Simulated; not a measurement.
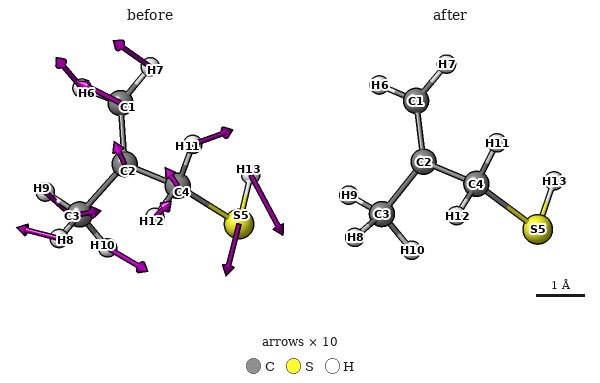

The structure of C4H8S before (left) and after (right) a relaxation, at one scale. The purple arrows give the displacements, 10 times their true length.

Style: ball-and-stick. Shown at a tilt.

The run prepares the start of a later molecular dynamics calculation, from a guessed geometry.

Computed with RKS B3LYP-D4/STO-3G. Set-up: no spin polarisation; force threshold 0.02 eV/Å; at most 40 steps.

**What changed between the two?**

H13 moves most after the best rigid fit: 0.15 Å. Largest moves by element: H 0.15 Å, S 0.12 Å, C 0.11 Å. Near-neighbour distances that change, for instance: C4–S5 1.752 → 1.840 Å, C1–H6 1.160 → 1.096 Å, C1–H7 1.055 → 1.096 Å, C2–C4 1.557 → 1.540 Å. Among the angles between lasting bonds that change: S5–C4–H12 111.4° → 106.1°, H8–C3–H9 113.6° → 108.7°, C2–C1–H7 126.4° → 121.7°. Over 9 geometry steps the energy falls by 0.376 eV. Largest force component: 3.3 eV/Å at the start, 0.015 eV/Å at the end.

Limits of the set-up: STO-3G is a minimal basis, so the numbers are rough.

Time and hardware: the B3LYP-D4/STO-3G relaxation behind this (13 atoms in its input) took 20 s of wall time on one thread of Arm Neoverse V1. The command was `dft run input.yaml --threads 1 --pin off --max-ram 2048MiB --backend cpu --events-out ev --progress --plain --runs-dir out`. The host was shared, and the program was a development build.
